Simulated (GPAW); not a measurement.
# GeH2ClO: calculation of the molecule and its ions (part 1 of 2)

GeH2ClO, multiplicity 2, computed with LDA (PW92)/sz(dzp), UKS, scalar-relativistic datasets (GPAW 26.7.0).

The geometry comes from this level: PBE0-D4/def2-TZVP.

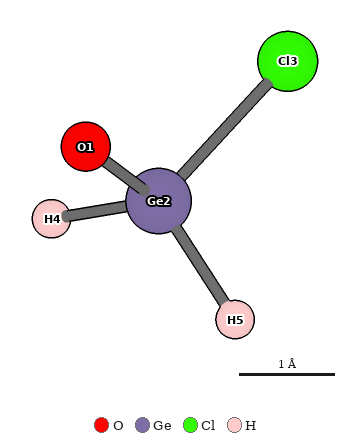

*The structure (ball-and-stick view, seen at a tilt; atoms are numbered from 1 in the order of the input). Sticks mark near contacts.*

**The input (ipea.py)**
```python
from ase.io.zmatrix import parse_zmatrix
from gpaw import GPAW

molecule = parse_zmatrix("""
O
Ge 1 1.78135
Cl 2 2.144259 1 110.75046
H 2 1.530798 1 106.47798 3 -117.40806
H 2 1.530832 4 116.71093 1 118.6805
""")
molecule.center(vacuum=4.5)

energies = {}
for name, charge, unpaired in [('neutral', 0, 1), ('oxidised', 1, 0)]:
    molecule.set_initial_magnetic_moments([unpaired / len(molecule)] * len(molecule))
    calc = GPAW(mode='lcao',
                occupations={'name': 'fermi-dirac', 'width': 0.01, 'fixmagmom': unpaired > 0},
                h=0.25,
                maxiter=100,
                charge=charge,
                basis='sz(dzp)',
                xc='LDA',
                symmetry='off',
                txt='-')
    molecule.calc = calc
    energies[name] = molecule.get_potential_energy()
    print(f'{name:10} {energies[name]:12.5f} eV')

ip = energies['oxidised'] - energies['neutral']
print(f'Vertical IP             {ip:.3f} eV')
```

Machine: 1 thread of Arm Neoverse V1, 24 GiB of memory available, shared host.

Run as:
```bash
python ipea.py > ipea.log
```

**What the program printed**
```
__  _  _
 | _ |_)|_||  |
 |__||  | ||/\| - 26.7.0

units:  Angstrom and eV
cores:  1
OpenMP: False

Versions:
  Python: 3.12.14
  ASE:    3.29.0
  Numpy:  2.5.5
  Scipy:  1.18.1
  Libxc:  7.0.0

        _gpaw.cpython-312-aarch64-linux-gnu.so

Input parameters:
  mode=LCAO(),
  basis={'default': 'sz(dzp)'},
  charge=0.0,
  h=0.25,
  maxiter=100,
  occupations=Occupations(name='fermi-dirac', width=0.01, fixmagmom=True),
  symmetry=Symmetry(point_group=False, time_reversal=False),
  xc=XC(name='LDA')
        .---------------------------.
       /|                           |
      / |                           |
     /  |                           |
    /   |                           |
   /    |                           |
  /     |                           |
 *      |                           |
 |      |                           |
 |      |                           |
 |      |           H Cl            |
 |      |      O   Ge               |
 |      |                           |
 |      |           H               |
 |      .---------------------------.
 |     /                           /
 |    /                           /
 |   /                           /
 |  /                           /
 | /                           /
 |/                           /
 *---------------------------*

Atoms  # Å, Bohr magnetons
|   | symbol |        x |        y |        z |    initial magnetic moments |
|---|--------|----------|----------|----------|-----------------------------|
| 0 |      O | 4.500000 | 5.175723 | 5.803153 | ( 0.0000,  0.0000,  0.2000) |
| 1 |     Ge | 6.281350 | 5.175723 | 5.803153 | ( 0.0000,  0.0000,  0.2000) |
| 2 |     Cl | 7.041058 | 7.180889 | 5.803153 | ( 0.0000,  0.0000,  0.2000) |
| 3 |      H | 6.715556 | 4.500000 | 4.500000 | ( 0.0000,  0.0000,  0.2000) |
| 4 |      H | 6.715503 | 4.500121 | 7.106425 | ( 0.0000,  0.0000,  0.2000) |

Unit cell  # Å
| periodic |         x |         y |         z |   lengths |    angles |
|----------|-----------|-----------|-----------|-----------|-----------|
|       no | 11.541058 |  0.000000 |  0.000000 | 11.541058 | 90.000000 |
|       no |  0.000000 | 11.680889 |  0.000000 | 11.680889 | 90.000000 |
|       no |  0.000000 |  0.000000 | 11.606425 | 11.606425 | 90.000000 |

Number of symmetries: 1
Symmetry operations  # r_c * U_cc + t_c -> r_c
|   | kind |            matrix            |
|---|------|------------------------------|
| 0 |  E   |  1, 0, 0,  0, 1, 0,  0, 0, 1 |

BZ-sampling:
  Number of BZ points: 1
  Number of IBZ points: 1

  Monkhorst-Pack size: [1, 1, 1]
  Monkhorst-Pack shift: [0, 0, 0]

K-points  # in reciprocal-cell coordinates
|   |                                coordinates |     weight |
|---|--------------------------------------------|------------|
| 0 | (  0.00000000,   0.00000000,   0.00000000) | 1.00000000 |

basis functions: 14
Spin-components: 2 (collinear spins)
Bands:           14
Projectors:      21
Spin-degeneracy: 1
Datatype:        <class 'float'>

  Storage: CPU
  Wave functions: 3_136 bytes (3_136 per core)

Parallelization:
  kpt:    1
  domain: 1
  band:   1

Density:
  Valence electrons: 19.0
  Components: 2
  Grid points: [48 48 48]
  Charge: 0.0  # |e|

Potential:
  Grid points: [48 48 48]

species:
  O:
    name:    Oxygen
    Z:       8.0
    valence: 6
    core:    2
    charge:  0.0  # [|e|]
    file:    O.LDA.gz
    compensation charges:
      type: gauss
      rc: 0.21  # [Å]
      lmax: 2
    cutoffs:
      filter: 1.17  # [Å]
      core: 0.83  # [Å]
    projectors
    | kind |    occ | energy [eV] | rcut [Å] |
    |------|--------|-------------|----------|
    |   2s |  2.000 |     -23.752 |    0.688 |
    |   2p |  4.000 |      -9.195 |    0.598 |
    |    s |        |       3.459 |    0.688 |
    |    p |        |      18.016 |    0.598 |
    |    d |        |       0.000 |    0.619 |

    LCAO basis set for O:
      Name: sz(dzp)
      File: O.dzp.basis.gz
      Number of radial functions: 2
      Number of spherical harmonics: 4
        l=0, rc=4.3438 Bohr: 2s-sz confined orbital
        l=1, rc=5.3906 Bohr: 2p-sz confined orbital
      Number of RI-basis functions 0

  Ge:
    name:    Germanium
    Z:       32.0
    valence: 4
    core:    28
    charge:  0.0  # [|e|]
    file:    Ge.LDA.gz
    compensation charges:
      type: gauss
      rc: 0.32  # [Å]
      lmax: 2
    cutoffs:
      filter: 1.77  # [Å]
      core: 3.42  # [Å]
    projectors
    | kind |    occ | energy [eV] | rcut [Å] |
    |------|--------|-------------|----------|
    |   4s |  2.000 |     -11.940 |    1.005 |
    |   4p |  2.000 |      -4.047 |    1.005 |
    |    s |        |      15.272 |    1.005 |
    |    p |        |      23.164 |    1.005 |
    |    d |        |       0.000 |    1.005 |

    LCAO basis set for Ge:
      Name: sz(dzp)
      File: Ge.dzp.basis.gz
      Number of radial functions: 2
      Number of spherical harmonics: 4
        l=0, rc=6.6406 Bohr: 4s-sz confined orbital
        l=1, rc=8.9688 Bohr: 4p-sz confined orbital
      Number of RI-basis functions 0

  Cl:
    name:    Chlorine
    Z:       17.0
    valence: 7
    core:    10
    charge:  0.0  # [|e|]
    file:    Cl.LDA.gz
    compensation charges:
      type: gauss
      rc: 0.25  # [Å]
      lmax: 2
    cutoffs:
      filter: 1.40  # [Å]
      core: 1.49  # [Å]
    projectors
    | kind |    occ | energy [eV] | rcut [Å] |
    |------|--------|-------------|----------|
    |   3s |  2.000 |     -20.688 |    0.794 |
    |   3p |  5.000 |      -8.701 |    0.794 |
    |    s |        |       6.523 |    0.794 |
    |    p |        |      18.511 |    0.794 |
    |    d |        |       0.000 |    0.794 |

    LCAO basis set for Cl:
      Name: sz(dzp)
      File: Cl.dzp.basis.gz
      Number of radial functions: 2
      Number of spherical harmonics: 4
        l=0, rc=5.1719 Bohr: 3s-sz confined orbital
        l=1, rc=6.2656 Bohr: 3p-sz confined orbital
      Number of RI-basis functions 0

  H:
    name:    Hydrogen
    Z:       1.0
    valence: 1
    core:    0
    charge:  0.0  # [|e|]
    file:    H.LDA.gz
    compensation charges:
      type: gauss
      rc: 0.15  # [Å]
      lmax: 2
    cutoffs:
      filter: 0.85  # [Å]
      core: 0.53  # [Å]
    projectors
    | kind |    occ | energy [eV] | rcut [Å] |
    |------|--------|-------------|----------|
    |   1s |  1.000 |      -6.353 |    0.476 |
    |    s |        |      20.858 |    0.476 |
    |    p |        |       0.000 |    0.476 |

    LCAO basis set for H:
      Name: sz(dzp)
      File: H.dzp.basis.gz
      Number of radial functions: 1
      Number of spherical harmonics: 1
        l=0, rc=6.4219 Bohr: 1s-sz confined orbital
      Number of RI-basis functions 0

Reference energy: -71589.113333  # eV

eigensolver:
  <gpaw.new.lcao.eigensolver.LCAOEigensolver object at 0xf155e17846b0>
density mixing:
  MSR1-Mixer
  Pratt-step length: 0.05
  Maximum mixing coefficient: 0.75
  Old densities: 10
  SVD Regularization: 0.005
  Good broyden scale: 1.0
  Trust region scale: 1.0
  Backstep threshold: 4.0
  History deletion threshold: 6.0
  Fourier metric: weight=20.0, sigma=0.015

occupation numbers:
  Fixed magnetic moment: 1.000
  Fermi-Dirac:
    width: 0.0100  # eV

FastPoissonSolver using
    Stencil: 6*3+1=19 point O(h^6) finite-difference Laplacian
    FFT axes: []
    FST axes: [np.int64(0), np.int64(1), np.int64(2)]

xc functional:
  name: None
interpolation: tri-quintic # 5. degree polynomial

        .---------------------------.
       /|                           |
      / |                           |
     /  |                           |
    /   |                           |
   /    |                           |
  /     |                           |
 *      |                           |
 |      |                           |
 |      |                           |
 |      |           H Cl            |
 |      |      O   Ge               |
 |      |                           |
 |      |           H               |
 |      .---------------------------.
 |     /                           /
 |    /                           /
 |   /                           /
 |  /                           /
 | /                           /
 |/                           /
 *---------------------------*

Atoms  # Å, Bohr magnetons
|   | symbol |        x |        y |        z |    initial magnetic moments |
|---|--------|----------|----------|----------|-----------------------------|
| 0 |      O | 4.500000 | 5.175723 | 5.803153 | ( 0.0000,  0.0000,  0.2000) |
| 1 |     Ge | 6.281350 | 5.175723 | 5.803153 | ( 0.0000,  0.0000,  0.2000) |
| 2 |     Cl | 7.041058 | 7.180889 | 5.803153 | ( 0.0000,  0.0000,  0.2000) |
| 3 |      H | 6.715556 | 4.500000 | 4.500000 | ( 0.0000,  0.0000,  0.2000) |
| 4 |      H | 6.715503 | 4.500121 | 7.106425 | ( 0.0000,  0.0000,  0.2000) |

Unit cell  # Å
| periodic |         x |         y |         z |   lengths |    angles |
|----------|-----------|-----------|-----------|-----------|-----------|
|       no | 11.541058 |  0.000000 |  0.000000 | 11.541058 | 90.000000 |
|       no |  0.000000 | 11.680889 |  0.000000 | 11.680889 | 90.000000 |
|       no |  0.000000 |  0.000000 | 11.606425 | 11.606425 | 90.000000 |

Number of symmetries: 1
Symmetry operations  # r_c * U_cc + t_c -> r_c
|   | kind |            matrix            |
|---|------|------------------------------|
| 0 |  E   |  1, 0, 0,  0, 1, 0,  0, 0, 1 |

BZ-sampling:
  Number of BZ points: 1
  Number of IBZ points: 1

  Monkhorst-Pack size: [1, 1, 1]
  Monkhorst-Pack shift: [0, 0, 0]

K-points  # in reciprocal-cell coordinates
|   |                                coordinates |     weight |
|---|--------------------------------------------|------------|
| 0 | (  0.00000000,   0.00000000,   0.00000000) | 1.00000000 |

basis functions: 14
Spin-components: 2 (collinear spins)
Bands:           14
Projectors:      21
Spin-degeneracy: 1
Datatype:        <class 'float'>

  Storage: CPU
  Wave functions: 3_136 bytes (3_136 per core)

Parallelization:
  kpt:    1
  domain: 1
  band:   1

Density:
  Valence electrons: 19.0
  Components: 2
  Grid points: [48 48 48]
  Charge: 0.0  # |e|

Potential:
  Grid points: [48 48 48]

species:
  O:
    name:    Oxygen
    Z:       8.0
    valence: 6
    core:    2
    charge:  0.0  # [|e|]
    file:    O.LDA.gz
    compensation charges:
      type: gauss
      rc: 0.21  # [Å]
      lmax: 2
    cutoffs:
      filter: 1.17  # [Å]
      core: 0.83  # [Å]
    projectors
    | kind |    occ | energy [eV] | rcut [Å] |
    |------|--------|-------------|----------|
    |   2s |  2.000 |     -23.752 |    0.688 |
    |   2p |  4.000 |      -9.195 |    0.598 |
    |    s |        |       3.459 |    0.688 |
    |    p |        |      18.016 |    0.598 |
    |    d |        |       0.000 |    0.619 |

    LCAO basis set for O:
      Name: sz(dzp)
      File: O.dzp.basis.gz
      Number of radial functions: 2
      Number of spherical harmonics: 4
        l=0, rc=4.3438 Bohr: 2s-sz confined orbital
        l=1, rc=5.3906 Bohr: 2p-sz confined orbital
      Number of RI-basis functions 0

  Ge:
    name:    Germanium
    Z:       32.0
    valence: 4
    core:    28
    charge:  0.0  # [|e|]
    file:    Ge.LDA.gz
    compensation charges:
      type: gauss
      rc: 0.32  # [Å]
      lmax: 2
    cutoffs:
      filter: 1.77  # [Å]
      core: 3.42  # [Å]
    projectors
    | kind |    occ | energy [eV] | rcut [Å] |
    |------|--------|-------------|----------|
    |   4s |  2.000 |     -11.940 |    1.005 |
    |   4p |  2.000 |      -4.047 |    1.005 |
    |    s |        |      15.272 |    1.005 |
    |    p |        |      23.164 |    1.005 |
    |    d |        |       0.000 |    1.005 |

    LCAO basis set for Ge:
      Name: sz(dzp)
      File: Ge.dzp.basis.gz
      Number of radial functions: 2
      Number of spherical harmonics: 4
        l=0, rc=6.6406 Bohr: 4s-sz confined orbital
        l=1, rc=8.9688 Bohr: 4p-sz confined orbital
      Number of RI-basis functions 0

  Cl:
    name:    Chlorine
    Z:       17.0
    valence: 7
    core:    10
    charge:  0.0  # [|e|]
    file:    Cl.LDA.gz
    compensation charges:
      type: gauss
      rc: 0.25  # [Å]
      lmax: 2
    cutoffs:
      filter: 1.40  # [Å]
      core: 1.49  # [Å]
    projectors
    | kind |    occ | energy [eV] | rcut [Å] |
    |------|--------|-------------|----------|
    |   3s |  2.000 |     -20.688 |    0.794 |
    |   3p |  5.000 |      -8.701 |    0.794 |
    |    s |        |       6.523 |    0.794 |
    |    p |        |      18.511 |    0.794 |
    |    d |        |       0.000 |    0.794 |

    LCAO basis set for Cl:
      Name: sz(dzp)
      File: Cl.dzp.basis.gz
      Number of radial functions: 2
      Number of spherical harmonics: 4
        l=0, rc=5.1719 Bohr: 3s-sz confined orbital
        l=1, rc=6.2656 Bohr: 3p-sz confined orbital
      Number of RI-basis functions 0

  H:
    name:    Hydrogen
    Z:       1.0
    valence: 1
    core:    0
    charge:  0.0  # [|e|]
    file:    H.LDA.gz
    compensation charges:
      type: gauss
      rc: 0.15  # [Å]
      lmax: 2
    cutoffs:
      filter: 0.85  # [Å]
      core: 0.53  # [Å]
    projectors
    | kind |    occ | energy [eV] | rcut [Å] |
    |------|--------|-------------|----------|
    |   1s |  1.000 |      -6.353 |    0.476 |
    |    s |        |      20.858 |    0.476 |
    |    p |        |       0.000 |    0.476 |

    LCAO basis set for H:
      Name: sz(dzp)
      File: H.dzp.basis.gz
      Number of radial functions: 1
      Number of spherical harmonics: 1
        l=0, rc=6.4219 Bohr: 1s-sz confined orbital
      Number of RI-basis functions 0

Reference energy: -71589.113333  # eV

eigensolver:
  <gpaw.new.lcao.eigensolver.LCAOEigensolver object at 0xf155da2d8920>
density mixing:
  MSR1-Mixer
  Pratt-step length: 0.05
  Maximum mixing coefficient: 0.75
  Old densities: 10
  SVD Regularization: 0.005
  Good broyden scale: 1.0
  Trust region scale: 1.0
  Backstep threshold: 4.0
  History deletion threshold: 6.0
  Fourier metric: weight=20.0, sigma=0.015

occupation numbers:
  Fixed magnetic moment: 1.000
  Fermi-Dirac:
    width: 0.0100  # eV

FastPoissonSolver using
    Stencil: 6*3+1=19 point O(h^6) finite-difference Laplacian
    FFT axes: []
    FST axes: [np.int64(0), np.int64(1), np.int64(2)]

xc functional:
  name: None
interpolation: tri-quintic # 5. degree polynomial

Initialization done in: 3.242 s

convergence criteria:
- Maximum [total energy] change in last 3 cyles: 0.0005 eV / valence electron
- Maximum integral of absolute [dens]ity change: 0.0001 electrons / valence electron
- Maximum integral of absolute [eigenst]ate change: 4e-08 eV^2 / valence electron
maximum number of iterations: 100

SCF iterations
|iter     |     time |      energy | eigst |  dens |  magmom |
|---------|----------|-------------|-------|-------|---------|
|iter:   1| 00:00:03 |  -15.628781 |      c|       |  +0.9991|
|iter:   2| 00:00:03 |  -14.605164 |      c| -0.71 |  +0.9991|
|iter:   3| 00:00:04 |  -13.913291 |      c| -0.84 |  +0.9992|
|iter:   4| 00:00:04 |  -13.457147 |      c| -0.83 |  +0.9994|
|iter:   5| 00:00:04 |  -13.308438 |      c| -0.94 |  +0.9995|
|iter:   6| 00:00:04 |  -13.288901 |      c| -1.17 |  +0.9997|
|iter:   7| 00:00:05 |  -13.302059 |      c| -1.39 |  +0.9998|
|iter:   8| 00:00:05 |  -13.305755 |      c| -1.72 |  +0.9998|
|iter:   9| 00:00:05 |  -13.306428c|      c| -2.08 |  +0.9998|
|iter:  10| 00:00:06 |  -13.306505c|      c| -2.34 |  +0.9998|
|iter:  11| 00:00:06 |  -13.306421c|      c| -2.71 |  +0.9998|
|iter:  12| 00:00:07 |  -13.306297c|      c| -2.80 |  +0.9998|
|iter:  13| 00:00:07 |  -13.306301c|      c| -3.41 |  +0.9998|
|iter:  14| 00:00:08 |  -13.306301c|      c| -3.92 |  +0.9998|
|iter:  15| 00:00:08 |  -13.306301c|      c| -4.57c|  +0.9998|

Converged in 15 steps
SCF loop duration: 5.356 s (0.357 s/step)
Energy contributions relative to reference atoms: (reference = -71589.113333)
```

The GPAW run behind this (5 atoms in its input) needed 16 s of wall time on one thread of Arm Neoverse V1. The machine was shared with other jobs, which can slow a run.
